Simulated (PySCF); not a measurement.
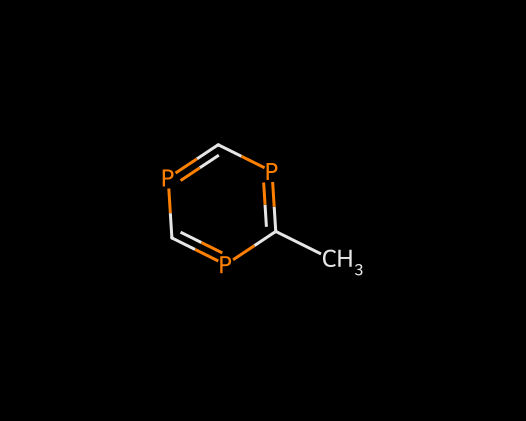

Source: calculation with PySCF.

A structural formula.

Q: Give its SMILES.

A: Cc1pcpcp1

Q: What is the molecular formula?

A: C4H5P3.

Q: An optimisation with GFN2-xTB gave a structure of which point group?

A: Cs.

Timing: the TDDFT PBE0/def2-SVPD run behind this (12 atoms in its input) needed 85 s of wall time on one thread (processor not recorded).
